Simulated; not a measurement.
## AlH₂OF₂: molecular dynamics (part 1 of 3)

The run: molecular dynamics of AlH₂OF₂, multiplicity 2. Method and program: UKS B3LYP/def2-SVP.

It belongs to a series of runs on one base structure; here: dynamics from the highest image of the converged band. Figures and captions count atoms from 1; the log counts them from 0 in places.

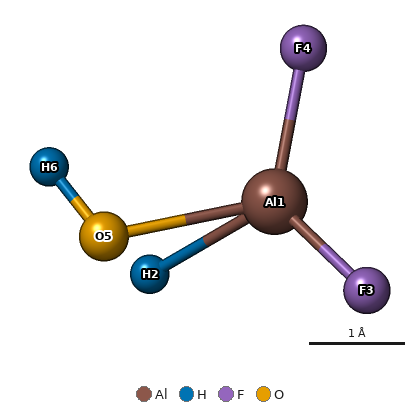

Fig. 1: The starting structure (ball-and-stick view, seen at a tilt; atoms are numbered from 1 in the order of the input). Sticks mark near contacts.

**Input file**
```yaml
crystal:
  periodic: [false, false, false]
  atoms:
    - { symbol: Al, position_ang: [0.038851, -0.15504, 0.420558] }
    - { symbol: H, position_ang: [0.27808, -1.184099, 1.905862] }
    - { symbol: F, position_ang: [1.353069, 0.454938, -0.386734] }
    - { symbol: F, position_ang: [-1.49288, 0.041379, -0.195597] }
    - { symbol: O, position_ang: [0.091678, 0.037544, 2.26024] }
    - { symbol: H, position_ang: [-0.783199, 0.004178, 2.692771] }
magnetization:
  spin_polarized: true
  initial_magnetization: 1
basis:
  gaussian: { orbitals: def2-SVP }
hamiltonian:
  xc: b3lyp
md:
  timestep: 0.5
  n_steps: 200
  ensemble: nve
  temperature: 100.0
  initial_velocities: maxwell_boltzmann
  seed: 5836
```

Hardware: 2 threads of Intel Xeon @ 2.50GHz (Skylake/Cascade Lake), 32 GiB of memory available, shared host.

Launched with:
```bash
dft run input.yaml --threads 2 --pin off --max-ram 3072MiB --backend cpu --events-out ev --progress --plain --runs-dir out
```

**Log**
```
Engine: dft, x86_64-unknown-linux-gnu
Functional definition: B3LYP
  parameter a0 = 0.2
  parameter ax = 0.72
  parameter ac = 0.81
  exchange = (1 - a0 - ax)*slater_x + ax*b88_x + a0*exact_x
  correlation = (1 - ac)*vwn_rpa_c + ac*lyp_c
688 factors; integrals over basis functions are off by at most 3.6e-4 eV
mean field evaluation 1: about -14098.4267 eV, gradient 4.6e1 eV
mean field evaluation 2: about -14083.4533 eV, gradient 8.1e1 eV
mean field evaluation 4: about -14105.3299 eV, gradient 3.4e0 eV
mean field evaluation 8: about -14105.3811 eV, gradient 9.2e-2 eV
mean field evaluation 16: about -14105.3812 eV, gradient 5.2e-5 eV
mean field -14105.38115692 eV, -518.3631965462 hartree, gradient 5.2e-5 eV, S^2 0.751280; 0 other end points of the search recorded, 0 dependent functions left out
the calculation of the forces begins
reference -14105.38138668 eV, -518.3632049897 hartree; 21, 20 occupied and 49, 50 virtual orbitals, 688 factors
md step     0: t =     0.00 fs  T =   100.0 K  F+E_penalty+E_count = -14105.38115692 eV  E_kin = 0.051704 eV  conserved = -14105.32945292 eV  (27 SCF iters)
these checks for a lower state are left out or cut short: starts, cluster_reference, orbital_swaps, neighbouring_geometries, increment
688 factors; integrals over basis functions are off by at most 3.6e-4 eV
mean field -14105.38103788 eV, -518.3631921713 hartree, gradient 2.1e-5 eV, S^2 0.751288; 0 other end points of the search recorded, 0 dependent functions left out
the calculation of the forces begins
reference -14105.38126763 eV, -518.3632006146 hartree; 21, 20 occupied and 49, 50 virtual orbitals, 688 factors
md step     1: t =     0.50 fs  T =    99.8 K  F+E_penalty+E_count = -14105.38103788 eV  E_kin = 0.051586 eV  conserved = -14105.32945215 eV  (25 SCF iters)
[... from here on the SCF iterations and repeated set-up lines of each step are left out, up to the last step ...]
md step     2: t =     1.00 fs  T =    99.1 K  F+E_penalty+E_count = -14105.38068894 eV  E_kin = 0.051238 eV  conserved = -14105.32945049 eV  (26 SCF iters)
md step     3: t =     1.50 fs  T =    98.0 K  F+E_penalty+E_count = -14105.38013549 eV  E_kin = 0.050687 eV  conserved = -14105.32944819 eV  (26 SCF iters)
md step     4: t =     2.00 fs  T =    96.6 K  F+E_penalty+E_count = -14105.37941366 eV  E_kin = 0.049968 eV  conserved = -14105.32944542 eV  (26 SCF iters)
md step     5: t =     2.50 fs  T =    95.0 K  F+E_penalty+E_count = -14105.37856758 eV  E_kin = 0.049125 eV  conserved = -14105.32944226 eV  (26 SCF iters)
md step     6: t =     3.00 fs  T =    93.2 K  F+E_penalty+E_count = -14105.37764809 eV  E_kin = 0.048209 eV  conserved = -14105.32943870 eV  (26 SCF iters)
md step     7: t =     3.50 fs  T =    91.4 K  F+E_penalty+E_count = -14105.37671313 eV  E_kin = 0.047279 eV  conserved = -14105.32943462 eV  (26 SCF iters)
md step     8: t =     4.00 fs  T =    89.7 K  F+E_penalty+E_count = -14105.37582915 eV  E_kin = 0.046399 eV  conserved = -14105.32942995 eV  (26 SCF iters)
md step     9: t =     4.50 fs  T =    88.3 K  F+E_penalty+E_count = -14105.37507246 eV  E_kin = 0.045648 eV  conserved = -14105.32942467 eV  (26 SCF iters)
md step    10: t =     5.00 fs  T =    87.2 K  F+E_penalty+E_count = -14105.37452942 eV  E_kin = 0.045111 eV  conserved = -14105.32941886 eV  (25 SCF iters)
md step    11: t =     5.50 fs  T =    86.8 K  F+E_penalty+E_count = -14105.37429517 eV  E_kin = 0.044883 eV  conserved = -14105.32941266 eV  (26 SCF iters)
md step    12: t =     6.00 fs  T =    87.2 K  F+E_penalty+E_count = -14105.37447139 eV  E_kin = 0.045065 eV  conserved = -14105.32940627 eV  (27 SCF iters)
md step    13: t =     6.50 fs  T =    88.5 K  F+E_penalty+E_count = -14105.37516366 eV  E_kin = 0.045764 eV  conserved = -14105.32939980 eV  (27 SCF iters)
md step    14: t =     7.00 fs  T =    91.1 K  F+E_penalty+E_count = -14105.37647984 eV  E_kin = 0.047087 eV  conserved = -14105.32939329 eV  (27 SCF iters)
md step    15: t =     7.50 fs  T =    95.0 K  F+E_penalty+E_count = -14105.37852972 eV  E_kin = 0.049143 eV  conserved = -14105.32938669 eV  (27 SCF iters)
md step    16: t =     8.00 fs  T =   100.7 K  F+E_penalty+E_count = -14105.38142589 eV  E_kin = 0.052046 eV  conserved = -14105.32937999 eV  (27 SCF iters)
md step    17: t =     8.50 fs  T =   108.1 K  F+E_penalty+E_count = -14105.38528473 eV  E_kin = 0.055912 eV  conserved = -14105.32937318 eV  (26 SCF iters)
md step    18: t =     9.00 fs  T =   117.7 K  F+E_penalty+E_count = -14105.39022631 eV  E_kin = 0.060860 eV  conserved = -14105.32936649 eV  (27 SCF iters)
md step    19: t =     9.50 fs  T =   129.6 K  F+E_penalty+E_count = -14105.39637162 eV  E_kin = 0.067011 eV  conserved = -14105.32936034 eV  (27 SCF iters)
md step    20: t =    10.00 fs  T =   144.1 K  F+E_penalty+E_count = -14105.40383654 eV  E_kin = 0.074481 eV  conserved = -14105.32935534 eV  (28 SCF iters)
md step    21: t =    10.50 fs  T =   161.2 K  F+E_penalty+E_count = -14105.41272279 eV  E_kin = 0.083371 eV  conserved = -14105.32935222 eV  (27 SCF iters)
md step    22: t =    11.00 fs  T =   181.3 K  F+E_penalty+E_count = -14105.42310709 eV  E_kin = 0.093755 eV  conserved = -14105.32935172 eV  (27 SCF iters)
md step    23: t =    11.50 fs  T =   204.4 K  F+E_penalty+E_count = -14105.43503026 eV  E_kin = 0.105676 eV  conserved = -14105.32935443 eV  (27 SCF iters)
md step    24: t =    12.00 fs  T =   230.4 K  F+E_penalty+E_count = -14105.44848803 eV  E_kin = 0.119127 eV  conserved = -14105.32936078 eV  (27 SCF iters)
md step    25: t =    12.50 fs  T =   259.3 K  F+E_penalty+E_count = -14105.46342465 eV  E_kin = 0.134054 eV  conserved = -14105.32937093 eV  (33 SCF iters)
md step    26: t =    13.00 fs  T =   290.8 K  F+E_penalty+E_count = -14105.47972981 eV  E_kin = 0.150345 eV  conserved = -14105.32938486 eV  (32 SCF iters)
md step    27: t =    13.50 fs  T =   324.6 K  F+E_penalty+E_count = -14105.49723841 eV  E_kin = 0.167836 eV  conserved = -14105.32940228 eV  (32 SCF iters)
md step    28: t =    14.00 fs  T =   360.3 K  F+E_penalty+E_count = -14105.51573319 eV  E_kin = 0.186310 eV  conserved = -14105.32942275 eV  (32 SCF iters)
md step    29: t =    14.50 fs  T =   397.5 K  F+E_penalty+E_count = -14105.53494989 eV  E_kin = 0.205504 eV  conserved = -14105.32944557 eV  (31 SCF iters)
md step    30: t =    15.00 fs  T =   435.4 K  F+E_penalty+E_count = -14105.55458634 eV  E_kin = 0.225116 eV  conserved = -14105.32946994 eV  (32 SCF iters)
md step    31: t =    15.50 fs  T =   473.5 K  F+E_penalty+E_count = -14105.57431444 eV  E_kin = 0.244820 eV  conserved = -14105.32949454 eV  (32 SCF iters)
md step    32: t =    16.00 fs  T =   511.1 K  F+E_penalty+E_count = -14105.59379565 eV  E_kin = 0.264278 eV  conserved = -14105.32951813 eV  (32 SCF iters)
md step    33: t =    16.50 fs  T =   547.7 K  F+E_penalty+E_count = -14105.61269690 eV  E_kin = 0.283157 eV  conserved = -14105.32953983 eV  (32 SCF iters)
md step    34: t =    17.00 fs  T =   582.4 K  F+E_penalty+E_count = -14105.63070549 eV  E_kin = 0.301147 eV  conserved = -14105.32955866 eV  (32 SCF iters)
md step    35: t =    17.50 fs  T =   615.0 K  F+E_penalty+E_count = -14105.64754396 eV  E_kin = 0.317970 eV  conserved = -14105.32957378 eV  (32 SCF iters)
md step    36: t =    18.00 fs  T =   644.8 K  F+E_penalty+E_count = -14105.66298203 eV  E_kin = 0.333397 eV  conserved = -14105.32958494 eV  (32 SCF iters)
md step    37: t =    18.50 fs  T =   671.6 K  F+E_penalty+E_count = -14105.67684228 eV  E_kin = 0.347250 eV  conserved = -14105.32959223 eV  (32 SCF iters)
md step    38: t =    19.00 fs  T =   695.1 K  F+E_penalty+E_count = -14105.68900012 eV  E_kin = 0.359404 eV  conserved = -14105.32959593 eV  (33 SCF iters)
md step    39: t =    19.50 fs  T =   715.2 K  F+E_penalty+E_count = -14105.69938081 eV  E_kin = 0.369784 eV  conserved = -14105.32959668 eV  (29 SCF iters)
md step    40: t =    20.00 fs  T =   731.8 K  F+E_penalty+E_count = -14105.70795388 eV  E_kin = 0.378360 eV  conserved = -14105.32959427 eV  (33 SCF iters)
md step    41: t =    20.50 fs  T =   744.9 K  F+E_penalty+E_count = -14105.71473021 eV  E_kin = 0.385141 eV  conserved = -14105.32958944 eV  (33 SCF iters)
md step    42: t =    21.00 fs  T =   754.6 K  F+E_penalty+E_count = -14105.71975529 eV  E_kin = 0.390173 eV  conserved = -14105.32958262 eV  (33 SCF iters)
md step    43: t =    21.50 fs  T =   761.1 K  F+E_penalty+E_count = -14105.72310420 eV  E_kin = 0.393530 eV  conserved = -14105.32957416 eV  (32 SCF iters)
md step    44: t =    22.00 fs  T =   764.6 K  F+E_penalty+E_count = -14105.72487725 eV  E_kin = 0.395313 eV  conserved = -14105.32956444 eV  (32 SCF iters)
md step    45: t =    22.50 fs  T =   765.2 K  F+E_penalty+E_count = -14105.72519508 eV  E_kin = 0.395641 eV  conserved = -14105.32955364 eV  (32 SCF iters)
md step    46: t =    23.00 fs  T =   763.3 K  F+E_penalty+E_count = -14105.72419330 eV  E_kin = 0.394651 eV  conserved = -14105.32954238 eV  (33 SCF iters)
md step    47: t =    23.50 fs  T =   759.1 K  F+E_penalty+E_count = -14105.72201434 eV  E_kin = 0.392483 eV  conserved = -14105.32953115 eV  (33 SCF iters)
md step    48: t =    24.00 fs  T =   752.9 K  F+E_penalty+E_count = -14105.71879958 eV  E_kin = 0.389279 eV  conserved = -14105.32952041 eV  (34 SCF iters)
md step    49: t =    24.50 fs  T =   745.0 K  F+E_penalty+E_count = -14105.71468266 eV  E_kin = 0.385172 eV  conserved = -14105.32951041 eV  (33 SCF iters)
md step    50: t =    25.00 fs  T =   735.5 K  F+E_penalty+E_count = -14105.70978545 eV  E_kin = 0.380284 eV  conserved = -14105.32950121 eV  (33 SCF iters)
md step    51: t =    25.50 fs  T =   724.7 K  F+E_penalty+E_count = -14105.70421703 eV  E_kin = 0.374724 eV  conserved = -14105.32949278 eV  (32 SCF iters)
md step    52: t =    26.00 fs  T =   712.9 K  F+E_penalty+E_count = -14105.69807493 eV  E_kin = 0.368590 eV  conserved = -14105.32948506 eV  (32 SCF iters)
md step    53: t =    26.50 fs  T =   700.1 K  F+E_penalty+E_count = -14105.69144736 eV  E_kin = 0.361970 eV  conserved = -14105.32947785 eV  (33 SCF iters)
md step    54: t =    27.00 fs  T =   686.5 K  F+E_penalty+E_count = -14105.68441549 eV  E_kin = 0.354944 eV  conserved = -14105.32947121 eV  (33 SCF iters)
md step    55: t =    27.50 fs  T =   672.3 K  F+E_penalty+E_count = -14105.67705389 eV  E_kin = 0.347589 eV  conserved = -14105.32946524 eV  (33 SCF iters)
md step    56: t =    28.00 fs  T =   657.5 K  F+E_penalty+E_count = -14105.66942983 eV  E_kin = 0.339970 eV  conserved = -14105.32946007 eV  (34 SCF iters)
md step    57: t =    28.50 fs  T =   642.4 K  F+E_penalty+E_count = -14105.66160166 eV  E_kin = 0.332146 eV  conserved = -14105.32945578 eV  (29 SCF iters)
md step    58: t =    29.00 fs  T =   627.0 K  F+E_penalty+E_count = -14105.65361803 eV  E_kin = 0.324166 eV  conserved = -14105.32945243 eV  (30 SCF iters)
md step    59: t =    29.50 fs  T =   611.3 K  F+E_penalty+E_count = -14105.64551821 eV  E_kin = 0.316068 eV  conserved = -14105.32944981 eV  (30 SCF iters)
md step    60: t =    30.00 fs  T =   595.5 K  F+E_penalty+E_count = -14105.63733470 eV  E_kin = 0.307887 eV  conserved = -14105.32944758 eV  (30 SCF iters)
md step    61: t =    30.50 fs  T =   579.6 K  F+E_penalty+E_count = -14105.62909683 eV  E_kin = 0.299651 eV  conserved = -14105.32944553 eV  (30 SCF iters)
md step    62: t =    31.00 fs  T =   563.6 K  F+E_penalty+E_count = -14105.62083374 eV  E_kin = 0.291390 eV  conserved = -14105.32944352 eV  (30 SCF iters)
md step    63: t =    31.50 fs  T =   547.6 K  F+E_penalty+E_count = -14105.61257588 eV  E_kin = 0.283134 eV  conserved = -14105.32944156 eV  (30 SCF iters)
md step    64: t =    32.00 fs  T =   531.7 K  F+E_penalty+E_count = -14105.60435427 eV  E_kin = 0.274915 eV  conserved = -14105.32943972 eV  (30 SCF iters)
md step    65: t =    32.50 fs  T =   515.9 K  F+E_penalty+E_count = -14105.59619836 eV  E_kin = 0.266760 eV  conserved = -14105.32943811 eV  (30 SCF iters)
md step    66: t =    33.00 fs  T =   500.3 K  F+E_penalty+E_count = -14105.58813382 eV  E_kin = 0.258697 eV  conserved = -14105.32943679 eV  (30 SCF iters)
md step    67: t =    33.50 fs  T =   485.0 K  F+E_penalty+E_count = -14105.58018171 eV  E_kin = 0.250746 eV  conserved = -14105.32943566 eV  (30 SCF iters)
md step    68: t =    34.00 fs  T =   469.8 K  F+E_penalty+E_count = -14105.57236004 eV  E_kin = 0.242926 eV  conserved = -14105.32943448 eV  (30 SCF iters)
md step    69: t =    34.50 fs  T =   455.0 K  F+E_penalty+E_count = -14105.56468723 eV  E_kin = 0.235254 eV  conserved = -14105.32943303 eV  (30 SCF iters)
md step    70: t =    35.00 fs  T =   440.5 K  F+E_penalty+E_count = -14105.55718627 eV  E_kin = 0.227755 eV  conserved = -14105.32943110 eV  (30 SCF iters)
md step    71: t =    35.50 fs  T =   426.4 K  F+E_penalty+E_count = -14105.54988773 eV  E_kin = 0.220459 eV  conserved = -14105.32942874 eV  (30 SCF iters)
md step    72: t =    36.00 fs  T =   412.7 K  F+E_penalty+E_count = -14105.54283021 eV  E_kin = 0.213404 eV  conserved = -14105.32942612 eV  (30 SCF iters)
md step    73: t =    36.50 fs  T =   399.6 K  F+E_penalty+E_count = -14105.53605790 eV  E_kin = 0.206635 eV  conserved = -14105.32942338 eV  (30 SCF iters)
md step    74: t =    37.00 fs  T =   387.2 K  F+E_penalty+E_count = -14105.52961705 eV  E_kin = 0.200196 eV  conserved = -14105.32942094 eV  (30 SCF iters)
md step    75: t =    37.50 fs  T =   375.5 K  F+E_penalty+E_count = -14105.52355146 eV  E_kin = 0.194133 eV  conserved = -14105.32941885 eV  (30 SCF iters)
md step    76: t =    38.00 fs  T =   364.5 K  F+E_penalty+E_count = -14105.51790061 eV  E_kin = 0.188483 eV  conserved = -14105.32941714 eV  (30 SCF iters)
md step    77: t =    38.50 fs  T =   354.5 K  F+E_penalty+E_count = -14105.51269940 eV  E_kin = 0.183284 eV  conserved = -14105.32941567 eV  (29 SCF iters)
md step    78: t =    39.00 fs  T =   345.4 K  F+E_penalty+E_count = -14105.50797943 eV  E_kin = 0.178565 eV  conserved = -14105.32941434 eV  (29 SCF iters)
md step    79: t =    39.50 fs  T =   337.2 K  F+E_penalty+E_count = -14105.50376981 eV  E_kin = 0.174357 eV  conserved = -14105.32941311 eV  (29 SCF iters)
md step    80: t =    40.00 fs  T =   330.1 K  F+E_penalty+E_count = -14105.50009637 eV  E_kin = 0.170684 eV  conserved = -14105.32941222 eV  (27 SCF iters)
md step    81: t =    40.50 fs  T =   324.1 K  F+E_penalty+E_count = -14105.49697821 eV  E_kin = 0.167566 eV  conserved = -14105.32941195 eV  (27 SCF iters)
md step    82: t =    41.00 fs  T =   319.1 K  F+E_penalty+E_count = -14105.49442322 eV  E_kin = 0.165011 eV  conserved = -14105.32941260 eV  (26 SCF iters)
md step    83: t =    41.50 fs  T =   315.3 K  F+E_penalty+E_count = -14105.49242394 eV  E_kin = 0.163010 eV  conserved = -14105.32941423 eV  (26 SCF iters)
md step    84: t =    42.00 fs  T =   312.4 K  F+E_penalty+E_count = -14105.49095585 eV  E_kin = 0.161539 eV  conserved = -14105.32941675 eV  (27 SCF iters)
md step    85: t =    42.50 fs  T =   310.5 K  F+E_penalty+E_count = -14105.48997883 eV  E_kin = 0.160559 eV  conserved = -14105.32941998 eV  (26 SCF iters)
md step    86: t =    43.00 fs  T =   309.5 K  F+E_penalty+E_count = -14105.48944100 eV  E_kin = 0.160017 eV  conserved = -14105.32942359 eV  (26 SCF iters)
md step    87: t =    43.50 fs  T =   309.2 K  F+E_penalty+E_count = -14105.48928384 eV  E_kin = 0.159856 eV  conserved = -14105.32942735 eV  (27 SCF iters)
md step    88: t =    44.00 fs  T =   309.5 K  F+E_penalty+E_count = -14105.48944582 eV  E_kin = 0.160015 eV  conserved = -14105.32943118 eV  (26 SCF iters)
md step    89: t =    44.50 fs  T =   310.3 K  F+E_penalty+E_count = -14105.48986398 eV  E_kin = 0.160429 eV  conserved = -14105.32943522 eV  (26 SCF iters)
```

Time and hardware: the B3LYP/def2-SVP dynamics run behind this (6 atoms in its input) needed 6.1 min (wall time) on 2 threads of Intel Xeon Platinum 8259CL (Skylake/Cascade Lake). The machine was shared, and the program was a development build.
